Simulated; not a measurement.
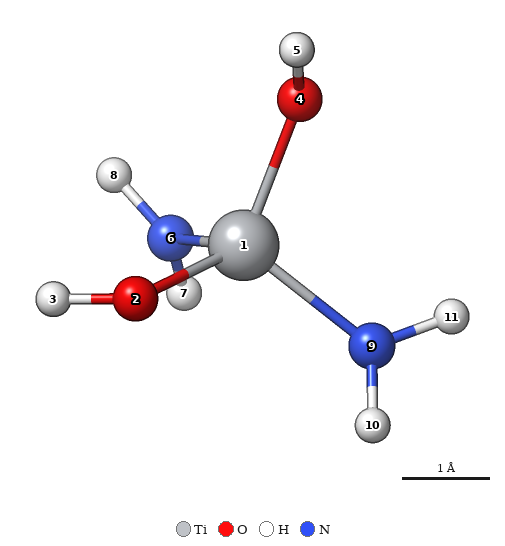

*The starting structure (ball-and-stick view, seen at a tilt; atoms are numbered from 1 in the order of the input). Sticks mark near contacts.*

# TiN₂H₆O₂: molecular dynamics (part 1 of 4)

- system: TiN₂H₆O₂
- method: RKS PBE-D4/def2-SVP

It belongs to a series of runs on one base structure; here: dynamics from the last frame of an earlier run. Figures and captions count atoms from 1; the log counts them from 0 in places.

Input
```yaml
crystal:
  periodic: [false, false, false]
  atoms:
    - { symbol: Ti, position_ang: [-0.067014, -0.227096, -0.056452] }
    - { symbol: O, position_ang: [-0.177385, -0.471043, 1.731723] }
    - { symbol: H, position_ang: [-0.320334, 0.250963, 2.365838] }
    - { symbol: O, position_ang: [1.642724, -0.235358, -0.762431] }
    - { symbol: H, position_ang: [2.510479, -0.545915, -0.413156] }
    - { symbol: "N", position_ang: [-0.793527, 1.484843, -0.382924] }
    - { symbol: H, position_ang: [-1.700718, 1.68138, -0.802215] }
    - { symbol: H, position_ang: [-0.282506, 2.332414, -0.181611] }
    - { symbol: "N", position_ang: [-1.093852, -1.495965, -1.022453] }
    - { symbol: H, position_ang: [-1.732294, -2.132337, -0.574886] }
    - { symbol: H, position_ang: [-0.836882, -1.787978, -1.954704] }
basis:
  gaussian: { orbitals: def2-SVP }
hamiltonian:
  xc: pbe
  dispersion: d4
md:
  timestep: 0.25
  n_steps: 150
  ensemble: nvt_nose_hoover
  temperature: 2000.0
  initial_velocities: maxwell_boltzmann
  seed: 186505
  nose_hoover: { tau: 100.0, chain_length: 5 }
```

Command:
```bash
dft run input.yaml --threads 2 --pin off --max-ram 3072MiB --backend cpu --events-out ev --progress --plain --runs-dir out
```

The program's output
```
Engine: dft, aarch64-unknown-linux-gnu
Functional definition: PBE
  parameter kappa = 0.804
  parameter beta = 0.06672455060314922
  exchange = pbe_x(kappa = kappa, mu = beta*pi^2/3)
  correlation = pbe_c(beta = beta)
1358 factors; their error is unknown
mean field evaluation 1: about -30241.6118 eV, gradient 1.2e2 eV
mean field evaluation 2: about -29771.6356 eV, gradient 4.5e2 eV
mean field evaluation 4: about -30244.4079 eV, gradient 1.2e2 eV
mean field evaluation 8: about -30269.6358 eV, gradient 1.8e0 eV
mean field evaluation 16: about -30269.6003 eV, gradient 6.2e-3 eV
mean field -30269.60033668 eV, -1112.3872949009 hartree, gradient 4.4e-5 eV, S^2 0.000000; 0 other end points of the search recorded, 0 dependent functions left out
the calculation of the forces begins
reference -30269.60043684 eV, -1112.3872985816 hartree; 29, 29 occupied and 88, 88 virtual orbitals, 1358 factors
md step     0: t =     0.00 fs  T =  2000.0 K  F+E_penalty+E_count = -30269.82613370 eV  E_kin = 2.326680 eV  conserved = -30267.49945372 eV  (31 SCF iters)
these checks for a lower state are left out or cut short: starts, cluster_reference, orbital_swaps, neighbouring_geometries, increment
1358 factors; their error is unknown
mean field -30269.59463968 eV, -1112.3870855400 hartree, gradient 1.5e-5 eV, S^2 0.000000; 0 other end points of the search recorded, 0 dependent functions left out
the calculation of the forces begins
reference -30269.59473963 eV, -1112.3870892131 hartree; 29, 29 occupied and 88, 88 virtual orbitals, 1358 factors
md step     1: t =     0.25 fs  T =  1995.0 K  F+E_penalty+E_count = -30269.82025516 eV  E_kin = 2.320850 eV  conserved = -30267.49940516 eV  (32 SCF iters)
[... from here on the SCF iterations and repeated set-up lines of each step are left out, up to the last step ...]
md step     2: t =     0.50 fs  T =  1967.5 K  F+E_penalty+E_count = -30269.78810967 eV  E_kin = 2.288905 eV  conserved = -30267.49920491 eV  (33 SCF iters)
md step     3: t =     0.75 fs  T =  1920.2 K  F+E_penalty+E_count = -30269.73278210 eV  E_kin = 2.233882 eV  conserved = -30267.49890085 eV  (33 SCF iters)
md step     4: t =     1.00 fs  T =  1857.1 K  F+E_penalty+E_count = -30269.65902890 eV  E_kin = 2.160491 eV  conserved = -30267.49854016 eV  (33 SCF iters)
md step     5: t =     1.25 fs  T =  1783.1 K  F+E_penalty+E_count = -30269.57254838 eV  E_kin = 2.074391 eV  conserved = -30267.49816307 eV  (33 SCF iters)
md step     6: t =     1.50 fs  T =  1703.3 K  F+E_penalty+E_count = -30269.47934700 eV  E_kin = 1.981558 eV  conserved = -30267.49780086 eV  (33 SCF iters)
md step     7: t =     1.75 fs  T =  1622.7 K  F+E_penalty+E_count = -30269.38523973 eV  E_kin = 1.887787 eV  conserved = -30267.49747450 eV  (33 SCF iters)
md step     8: t =     2.00 fs  T =  1545.8 K  F+E_penalty+E_count = -30269.29549234 eV  E_kin = 1.798328 eV  conserved = -30267.49719905 eV  (33 SCF iters)
md step     9: t =     2.25 fs  T =  1476.5 K  F+E_penalty+E_count = -30269.21457496 eV  E_kin = 1.717645 eV  conserved = -30267.49698255 eV  (33 SCF iters)
md step    10: t =     2.50 fs  T =  1417.7 K  F+E_penalty+E_count = -30269.14601115 eV  E_kin = 1.649256 eV  conserved = -30267.49683072 eV  (33 SCF iters)
md step    11: t =     2.75 fs  T =  1371.6 K  F+E_penalty+E_count = -30269.09228352 eV  E_kin = 1.595640 eV  conserved = -30267.49674591 eV  (33 SCF iters)
md step    12: t =     3.00 fs  T =  1339.4 K  F+E_penalty+E_count = -30269.05478448 eV  E_kin = 1.558191 eV  conserved = -30267.49672953 eV  (33 SCF iters)
md step    13: t =     3.25 fs  T =  1321.4 K  F+E_penalty+E_count = -30269.03379225 eV  E_kin = 1.537185 eV  conserved = -30267.49678132 eV  (33 SCF iters)
md step    14: t =     3.50 fs  T =  1316.7 K  F+E_penalty+E_count = -30269.02847324 eV  E_kin = 1.531792 eV  conserved = -30267.49690026 eV  (33 SCF iters)
md step    15: t =     3.75 fs  T =  1323.9 K  F+E_penalty+E_count = -30269.03691075 eV  E_kin = 1.540099 eV  conserved = -30267.49708248 eV  (34 SCF iters)
md step    16: t =     4.00 fs  T =  1340.3 K  F+E_penalty+E_count = -30269.05617729 eV  E_kin = 1.559185 eV  conserved = -30267.49732105 eV  (34 SCF iters)
md step    17: t =     4.25 fs  T =  1362.7 K  F+E_penalty+E_count = -30269.08246416 eV  E_kin = 1.585255 eV  conserved = -30267.49760391 eV  (34 SCF iters)
md step    18: t =     4.50 fs  T =  1387.3 K  F+E_penalty+E_count = -30269.11128998 eV  E_kin = 1.613846 eV  conserved = -30267.49791264 eV  (33 SCF iters)
md step    19: t =     4.75 fs  T =  1409.8 K  F+E_penalty+E_count = -30269.13780354 eV  E_kin = 1.640130 eV  conserved = -30267.49822270 eV  (34 SCF iters)
md step    20: t =     5.00 fs  T =  1426.3 K  F+E_penalty+E_count = -30269.15718197 eV  E_kin = 1.659315 eV  conserved = -30267.49850467 eV  (34 SCF iters)
md step    21: t =     5.25 fs  T =  1433.0 K  F+E_penalty+E_count = -30269.16510383 eV  E_kin = 1.667110 eV  conserved = -30267.49872619 eV  (34 SCF iters)
md step    22: t =     5.50 fs  T =  1427.1 K  F+E_penalty+E_count = -30269.15825263 eV  E_kin = 1.660228 eV  conserved = -30267.49885758 eV  (34 SCF iters)
md step    23: t =     5.75 fs  T =  1407.0 K  F+E_penalty+E_count = -30269.13477478 eV  E_kin = 1.636836 eV  conserved = -30267.49887676 eV  (33 SCF iters)
md step    24: t =     6.00 fs  T =  1372.7 K  F+E_penalty+E_count = -30269.09461119 eV  E_kin = 1.596885 eV  conserved = -30267.49877388 eV  (33 SCF iters)
md step    25: t =     6.25 fs  T =  1325.7 K  F+E_penalty+E_count = -30269.03963442 eV  E_kin = 1.542242 eV  conserved = -30267.49855311 eV  (33 SCF iters)
md step    26: t =     6.50 fs  T =  1269.3 K  F+E_penalty+E_count = -30268.97356456 eV  E_kin = 1.476607 eV  conserved = -30267.49823296 eV  (34 SCF iters)
md step    27: t =     6.75 fs  T =  1207.9 K  F+E_penalty+E_count = -30268.90167200 eV  E_kin = 1.405222 eV  conserved = -30267.49784158 eV  (34 SCF iters)
md step    28: t =     7.00 fs  T =  1147.0 K  F+E_penalty+E_count = -30268.83030779 eV  E_kin = 1.334399 eV  conserved = -30267.49741765 eV  (34 SCF iters)
md step    29: t =     7.25 fs  T =  1092.4 K  F+E_penalty+E_count = -30268.76626976 eV  E_kin = 1.270886 eV  conserved = -30267.49701100 eV  (34 SCF iters)
md step    30: t =     7.50 fs  T =  1049.6 K  F+E_penalty+E_count = -30268.71599985 eV  E_kin = 1.221065 eV  conserved = -30267.49668264 eV  (33 SCF iters)
md step    31: t =     7.75 fs  T =  1022.9 K  F+E_penalty+E_count = -30268.68463096 eV  E_kin = 1.190005 eV  conserved = -30267.49649682 eV  (33 SCF iters)
md step    32: t =     8.00 fs  T =  1014.8 K  F+E_penalty+E_count = -30268.67500759 eV  E_kin = 1.180503 eV  conserved = -30267.49650438 eV  (33 SCF iters)
md step    33: t =     8.25 fs  T =  1024.9 K  F+E_penalty+E_count = -30268.68693136 eV  E_kin = 1.192346 eV  conserved = -30267.49672204 eV  (34 SCF iters, 3 dispersion substeps)
md step    34: t =     8.50 fs  T =  1050.5 K  F+E_penalty+E_count = -30268.71692878 eV  E_kin = 1.222092 eV  conserved = -30267.49711940 eV  (34 SCF iters, 3 dispersion substeps)
md step    35: t =     8.75 fs  T =  1086.1 K  F+E_penalty+E_count = -30268.75872972 eV  E_kin = 1.263547 eV  conserved = -30267.49762246 eV  (34 SCF iters, 3 dispersion substeps)
md step    36: t =     9.00 fs  T =  1125.1 K  F+E_penalty+E_count = -30268.80439330 eV  E_kin = 1.308870 eV  conserved = -30267.49813440 eV  (34 SCF iters, 3 dispersion substeps)
md step    37: t =     9.25 fs  T =  1160.5 K  F+E_penalty+E_count = -30268.84577749 eV  E_kin = 1.350008 eV  conserved = -30267.49856399 eV  (34 SCF iters, 3 dispersion substeps)
md step    38: t =     9.50 fs  T =  1186.3 K  F+E_penalty+E_count = -30268.87593788 eV  E_kin = 1.380080 eV  conserved = -30267.49884781 eV  (31 SCF iters, 3 dispersion substeps)
md step    39: t =     9.75 fs  T =  1198.6 K  F+E_penalty+E_count = -30268.89011641 eV  E_kin = 1.394352 eV  conserved = -30267.49896096 eV  (34 SCF iters, 3 dispersion substeps)
md step    40: t =    10.00 fs  T =  1195.4 K  F+E_penalty+E_count = -30268.88616344 eV  E_kin = 1.390661 eV  conserved = -30267.49891268 eV  (34 SCF iters, 3 dispersion substeps)
md step    41: t =    10.25 fs  T =  1177.1 K  F+E_penalty+E_count = -30268.86443670 eV  E_kin = 1.369330 eV  conserved = -30267.49873596 eV  (34 SCF iters, 3 dispersion substeps)
md step    42: t =    10.50 fs  T =  1145.6 K  F+E_penalty+E_count = -30268.82733352 eV  E_kin = 1.332710 eV  conserved = -30267.49847391 eV  (34 SCF iters, 3 dispersion substeps)
md step    43: t =    10.75 fs  T =  1104.2 K  F+E_penalty+E_count = -30268.77864900 eV  E_kin = 1.284552 eV  conserved = -30267.49816944 eV  (35 SCF iters, 3 dispersion substeps)
md step    44: t =    11.00 fs  T =  1056.7 K  F+E_penalty+E_count = -30268.72291649 eV  E_kin = 1.229349 eV  conserved = -30267.49785973 eV  (35 SCF iters, 3 dispersion substeps)
md step    45: t =    11.25 fs  T =  1007.2 K  F+E_penalty+E_count = -30268.66482760 eV  E_kin = 1.171763 eV  conserved = -30267.49757337 eV  (35 SCF iters, 3 dispersion substeps)
md step    46: t =    11.50 fs  T =   959.5 K  F+E_penalty+E_count = -30268.60877637 eV  E_kin = 1.116170 eV  conserved = -30267.49732986 eV  (35 SCF iters, 3 dispersion substeps)
md step    47: t =    11.75 fs  T =   916.6 K  F+E_penalty+E_count = -30268.55853456 eV  E_kin = 1.066327 eV  conserved = -30267.49714200 eV  (35 SCF iters, 3 dispersion substeps)
md step    48: t =    12.00 fs  T =   881.2 K  F+E_penalty+E_count = -30268.51703979 eV  E_kin = 1.025167 eV  conserved = -30267.49701668 eV  (35 SCF iters, 3 dispersion substeps)
md step    49: t =    12.25 fs  T =   855.0 K  F+E_penalty+E_count = -30268.48627797 eV  E_kin = 0.994677 eV  conserved = -30267.49695466 eV  (35 SCF iters, 3 dispersion substeps)
md step    50: t =    12.50 fs  T =   838.8 K  F+E_penalty+E_count = -30268.46724774 eV  E_kin = 0.975858 eV  conserved = -30267.49695467 eV  (35 SCF iters, 3 dispersion substeps)
md step    51: t =    12.75 fs  T =   832.7 K  F+E_penalty+E_count = -30268.45998518 eV  E_kin = 0.968755 eV  conserved = -30267.49701093 eV  (35 SCF iters, 3 dispersion substeps)
md step    52: t =    13.00 fs  T =   836.0 K  F+E_penalty+E_count = -30268.46365446 eV  E_kin = 0.972544 eV  conserved = -30267.49711393 eV  (35 SCF iters, 3 dispersion substeps)
md step    53: t =    13.25 fs  T =   847.3 K  F+E_penalty+E_count = -30268.47669908 eV  E_kin = 0.985685 eV  conserved = -30267.49725018 eV  (35 SCF iters, 3 dispersion substeps)
md step    54: t =    13.50 fs  T =   864.9 K  F+E_penalty+E_count = -30268.49705365 eV  E_kin = 1.006129 eV  conserved = -30267.49740343 eV  (34 SCF iters, 3 dispersion substeps)
md step    55: t =    13.75 fs  T =   886.7 K  F+E_penalty+E_count = -30268.52240231 eV  E_kin = 1.031581 eV  conserved = -30267.49755595 eV  (34 SCF iters, 3 dispersion substeps)
md step    56: t =    14.00 fs  T =   911.0 K  F+E_penalty+E_count = -30268.55045561 eV  E_kin = 1.059768 eV  conserved = -30267.49769216 eV  (32 SCF iters, 3 dispersion substeps)
md step    57: t =    14.25 fs  T =   935.8 K  F+E_penalty+E_count = -30268.57919215 eV  E_kin = 1.088680 eV  conserved = -30267.49780236 eV  (34 SCF iters, 3 dispersion substeps)
md step    58: t =    14.50 fs  T =   959.9 K  F+E_penalty+E_count = -30268.60700014 eV  E_kin = 1.116702 eV  conserved = -30267.49788806 eV  (34 SCF iters, 3 dispersion substeps)
md step    59: t =    14.75 fs  T =   982.2 K  F+E_penalty+E_count = -30268.63265539 eV  E_kin = 1.142596 eV  conserved = -30267.49796320 eV  (34 SCF iters, 3 dispersion substeps)
md step    60: t =    15.00 fs  T =  1001.7 K  F+E_penalty+E_count = -30268.65511989 eV  E_kin = 1.165304 eV  conserved = -30267.49804930 eV  (34 SCF iters, 3 dispersion substeps)
md step    61: t =    15.25 fs  T =  1017.4 K  F+E_penalty+E_count = -30268.67322718 eV  E_kin = 1.183637 eV  conserved = -30267.49816565 eV  (34 SCF iters, 3 dispersion substeps)
md step    62: t =    15.50 fs  T =  1028.1 K  F+E_penalty+E_count = -30268.68540563 eV  E_kin = 1.196019 eV  conserved = -30267.49831621 eV  (34 SCF iters, 3 dispersion substeps)
md step    63: t =    15.75 fs  T =  1031.9 K  F+E_penalty+E_count = -30268.68963523 eV  E_kin = 1.200449 eV  conserved = -30267.49847977 eV  (34 SCF iters, 3 dispersion substeps)
md step    64: t =    16.00 fs  T =  1027.1 K  F+E_penalty+E_count = -30268.68378076 eV  E_kin = 1.194838 eV  conserved = -30267.49860770 eV  (34 SCF iters, 3 dispersion substeps)
md step    65: t =    16.25 fs  T =  1012.3 K  F+E_penalty+E_count = -30268.66630625 eV  E_kin = 1.177707 eV  conserved = -30267.49863910 eV  (34 SCF iters, 3 dispersion substeps)
md step    66: t =    16.50 fs  T =   987.7 K  F+E_penalty+E_count = -30268.63717119 eV  E_kin = 1.149065 eV  conserved = -30267.49852137 eV  (34 SCF iters, 3 dispersion substeps)
md step    67: t =    16.75 fs  T =   955.1 K  F+E_penalty+E_count = -30268.59858481 eV  E_kin = 1.111137 eV  conserved = -30267.49823453 eV  (34 SCF iters, 3 dispersion substeps)
md step    68: t =    17.00 fs  T =   918.6 K  F+E_penalty+E_count = -30268.55526500 eV  E_kin = 1.068610 eV  conserved = -30267.49780738 eV  (34 SCF iters, 3 dispersion substeps)
md step    69: t =    17.25 fs  T =   883.8 K  F+E_penalty+E_count = -30268.51396888 eV  E_kin = 1.028161 eV  conserved = -30267.49731888 eV  (34 SCF iters, 3 dispersion substeps)
md step    70: t =    17.50 fs  T =   857.2 K  F+E_penalty+E_count = -30268.48228260 eV  E_kin = 0.997268 eV  conserved = -30267.49688011 eV  (34 SCF iters, 3 dispersion substeps)
md step    71: t =    17.75 fs  T =   844.6 K  F+E_penalty+E_count = -30268.46693276 eV  E_kin = 0.982548 eV  conserved = -30267.49660395 eV  (34 SCF iters, 3 dispersion substeps)
md step    72: t =    18.00 fs  T =   849.4 K  F+E_penalty+E_count = -30268.47209578 eV  E_kin = 0.988107 eV  conserved = -30267.49656621 eV  (34 SCF iters, 3 dispersion substeps)
md step    73: t =    18.25 fs  T =   872.0 K  F+E_penalty+E_count = -30268.49826581 eV  E_kin = 1.014438 eV  conserved = -30267.49677803 eV  (34 SCF iters, 3 dispersion substeps)
md step    74: t =    18.50 fs  T =   909.7 K  F+E_penalty+E_count = -30268.54208560 eV  E_kin = 1.058246 eV  conserved = -30267.49718229 eV  (34 SCF iters, 3 dispersion substeps)
md step    75: t =    18.75 fs  T =   957.0 K  F+E_penalty+E_count = -30268.59719955 eV  E_kin = 1.113286 eV  conserved = -30267.49767515 eV  (32 SCF iters, 3 dispersion substeps)
md step    76: t =    19.00 fs  T =  1007.3 K  F+E_penalty+E_count = -30268.65581050 eV  E_kin = 1.171877 eV  conserved = -30267.49814322 eV  (33 SCF iters, 3 dispersion substeps)
md step    77: t =    19.25 fs  T =  1054.4 K  F+E_penalty+E_count = -30268.71039794 eV  E_kin = 1.226588 eV  conserved = -30267.49849779 eV  (33 SCF iters, 3 dispersion substeps)
md step    78: t =    19.50 fs  T =  1093.1 K  F+E_penalty+E_count = -30268.75508897 eV  E_kin = 1.271589 eV  conserved = -30267.49869368 eV  (33 SCF iters, 3 dispersion substeps)
md step    79: t =    19.75 fs  T =  1120.4 K  F+E_penalty+E_count = -30268.78639440 eV  E_kin = 1.303389 eV  conserved = -30267.49872838 eV  (33 SCF iters, 3 dispersion substeps)
md step    80: t =    20.00 fs  T =  1135.5 K  F+E_penalty+E_count = -30268.80329507 eV  E_kin = 1.320933 eV  conserved = -30267.49863162 eV  (33 SCF iters, 3 dispersion substeps)
md step    81: t =    20.25 fs  T =  1139.2 K  F+E_penalty+E_count = -30268.80683995 eV  E_kin = 1.325220 eV  conserved = -30267.49844809 eV  (33 SCF iters, 3 dispersion substeps)
md step    82: t =    20.50 fs  T =  1133.5 K  F+E_penalty+E_count = -30268.79949284 eV  E_kin = 1.318662 eV  conserved = -30267.49822455 eV  (33 SCF iters, 3 dispersion substeps)
md step    83: t =    20.75 fs  T =  1121.2 K  F+E_penalty+E_count = -30268.78442948 eV  E_kin = 1.304391 eV  conserved = -30267.49800093 eV  (34 SCF iters, 3 dispersion substeps)
md step    84: t =    21.00 fs  T =  1105.1 K  F+E_penalty+E_count = -30268.76492518 eV  E_kin = 1.285650 eV  conserved = -30267.49780591 eV  (34 SCF iters, 3 dispersion substeps)
md step    85: t =    21.25 fs  T =  1087.7 K  F+E_penalty+E_count = -30268.74390475 eV  E_kin = 1.265347 eV  conserved = -30267.49765584 eV  (34 SCF iters, 3 dispersion substeps)
md step    86: t =    21.50 fs  T =  1070.9 K  F+E_penalty+E_count = -30268.72367629 eV  E_kin = 1.245784 eV  conserved = -30267.49755615 eV  (34 SCF iters, 3 dispersion substeps)
md step    87: t =    21.75 fs  T =  1056.1 K  F+E_penalty+E_count = -30268.70583832 eV  E_kin = 1.228566 eV  conserved = -30267.49750202 eV  (34 SCF iters, 3 dispersion substeps)
md step    88: t =    22.00 fs  T =  1044.1 K  F+E_penalty+E_count = -30268.69133991 eV  E_kin = 1.214654 eV  conserved = -30267.49748082 eV  (34 SCF iters, 3 dispersion substeps)
md step    89: t =    22.25 fs  T =  1035.4 K  F+E_penalty+E_count = -30268.68066086 eV  E_kin = 1.204549 eV  conserved = -30267.49747467 eV  (34 SCF iters, 3 dispersion substeps)
```

Time and hardware: a run of the PBE-D4/def2-SVP dynamics calculation behind this (11 atoms in its input) took 9 min of wall time on 2 threads of Arm Neoverse V1, with a peak memory of 0.17 GiB. The host was shared, and the program was a development build.
